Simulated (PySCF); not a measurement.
# Run report: C3H5PSSi, excited-state calculation

The run: excited-state calculation of C3H5PSSi, SMILES [SiH3]c1pccs1. Method and program: TDDFT PBE0/def2-SVPD, vertical, gas phase, core orbitals frozen in the response (PySCF 2.14.0).

The geometry comes from this level: GFN2-xTB.

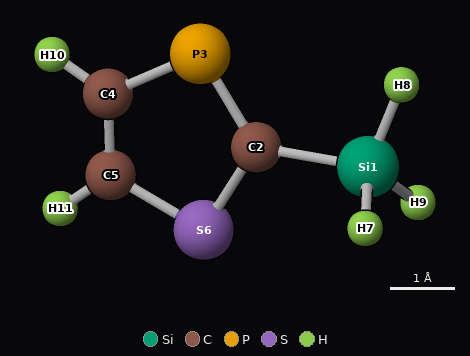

*The input geometry (ball-and-stick view, seen at a tilt; atoms are numbered from 1 in the order of the input).*

Bond lengths as drawn: C–C 1.35 Å, C–H 1.08 Å, C–P 1.72 to 1.77 Å, C–S 1.71 to 1.73 Å, C–Si 1.88 Å and H–Si 1.46 to 1.47 Å.

## The input
```
{"job": {"kind": "uv", "xc": "PBE0", "basis": "def2-SVPD", "nstates": 6, "ntriplets": 2}, "charge": 0, "multiplicity": 1}
Si    -2.293822    -0.004953     0.073200
C     -0.412624    -0.086957     0.026466
P      0.540045    -1.449459     0.459796
C      2.074618    -0.631988     0.144851
C      2.013715     0.648741    -0.283509
S      0.449592     1.324911    -0.467582
H     -2.697937     0.915778     1.138961
H     -2.768682    -1.361323     0.330017
H     -2.768831     0.505725    -1.214640
H      3.017216    -1.136952     0.287838
H      2.852135     1.279147    -0.521362
```

The first line tells a small driver script what to run in PySCF; the rest is the geometry in Å.

Machine: 1 CPU thread, shared host.

Command:
```bash
OMP_NUM_THREADS=1 python <driver script> task.json out
```

## The program's output
```
coarse grid: 11232 points
cycle   1  E = -1145.2724418960  dE =  7.804e-01  |g| = 2.894e-01  |ddm| = 5.233e+00
cycle   2  E = -1145.2475845299  dE =  2.486e-02  |g| = 4.109e-01  |ddm| = 1.321e+00
cycle   3  E = -1145.2946394620  dE = -4.705e-02  |g| = 5.689e-02  |ddm| = 8.059e-01
cycle   4  E = -1145.2952925811  dE = -6.531e-04  |g| = 3.270e-02  |ddm| = 1.506e-01
cycle   5  E = -1145.2955855310  dE = -2.929e-04  |g| = 8.801e-03  |ddm| = 7.547e-02
cycle   6  E = -1145.2956071616  dE = -2.163e-05  |g| = 3.638e-03  |ddm| = 2.066e-02
cycle   7  E = -1145.2956112077  dE = -4.046e-06  |g| = 8.689e-04  |ddm| = 6.645e-03
final grid: 96088 points
cycle   8  E = -1145.4218945912  dE = -6.404e-06  |g| = 9.013e-03  |ddm| = 6.554e-02
cycle   9  E = -1145.4218606177  dE =  3.397e-05  |g| = 1.427e-02  |ddm| = 3.181e-02
cycle  10  E = -1145.4219158511  dE = -5.523e-05  |g| = 1.603e-03  |ddm| = 2.156e-02
cycle  11  E = -1145.4219165328  dE = -6.817e-07  |g| = 4.848e-04  |ddm| = 3.112e-03
cycle  12  E = -1145.4219166062  dE = -7.338e-08  |g| = 7.812e-05  |ddm| = 1.076e-03
cycle  13  E = -1145.4219166079  dE = -1.734e-09  |g| = 1.726e-05  |ddm| = 2.024e-04
cycle  14  E = -1145.4219166080  dE = -6.298e-11  |g| = 1.073e-05  |ddm| = 4.684e-05
```

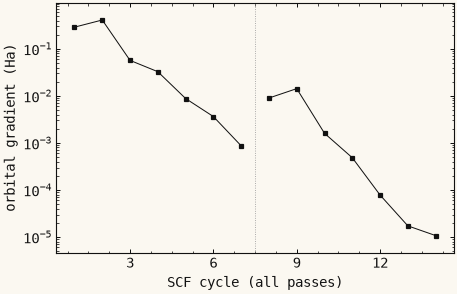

*Convergence of the self-consistent field: orbital gradient against the SCF cycle. The dotted line marks the change from a coarse to the final integration grid.*

The first 7 cycles use a coarse grid, the final grid takes over at cycle 8, and the field converges after 14 cycles in all.

```
converged SCF energy = -1145.4219166080

Static polarisability (au): isotropic 102.904, principal 70.188 112.465 126.058

Singlet excitations
state   eV       nm        f      main configurations
  1   4.8629    255.0   0.13839   H->L 0.90
  2   4.9905    248.4   0.00545   H-2->L 0.98
  3   5.0637    244.8   0.05105   H-1->L 0.86, H->L+1 0.10
  4   5.6895    217.9   0.00028   H->L+2 0.94
  5   6.1177    202.7   0.14624   H->L+1 0.78, H-1->L 0.09
  6   6.2314    199.0   0.00181   H-1->L+2 0.92

Triplet excitations (Tamm-Dancoff, eV): 3.0383 3.9749
```

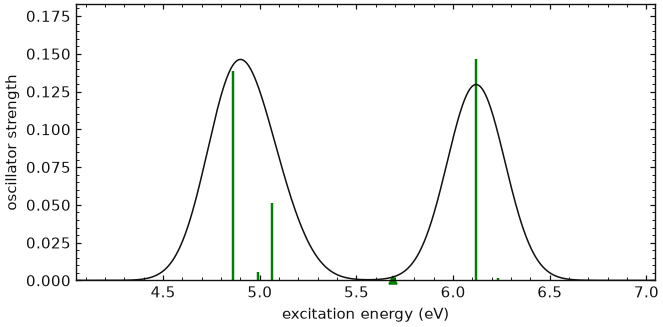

*Computed excitations as sticks (degenerate states added up, dark ones marked on the axis), with a Gaussian envelope of 0.35 eV full width at half maximum, scaled to the tallest.*

Of the 6 states the lowest lies at 4.86 eV (f = 0.138); the strongest line is at 6.12 eV, or 203 nm (f = 0.146).

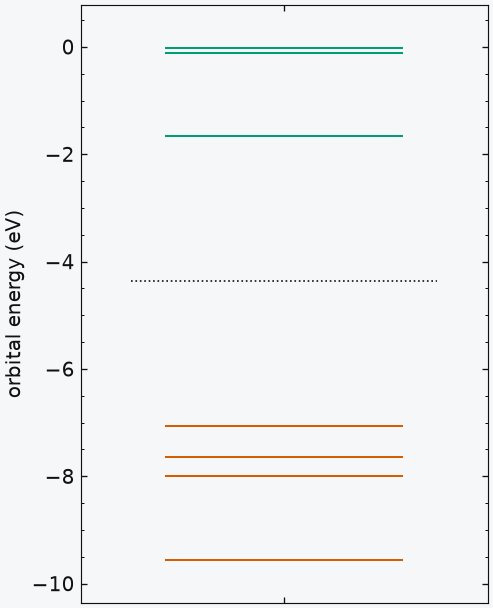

*Orbital energies near the frontier; the dotted line parts filled from empty levels, and levels within 0.02 eV of each other stand side by side.*

Highest filled −7.06 eV, lowest empty −1.66 eV, 5.40 eV apart.

## Key numbers

| quantity | value |
| --- | --- |
| outcome | converged |
| total energy | −1145.421917 hartree |
| HOMO | −7.06 eV |
| LUMO | −1.66 eV |
| dipole moment | 1.33 D |
| mean polarisability | 102.90 a.u. |
| lowest singlet excitation | 4.86 eV |
| wall time | 19 s |
| peak memory | 0.69 GiB |

Hardware: one thread of Arm Neoverse V1. The machine was shared with other jobs.
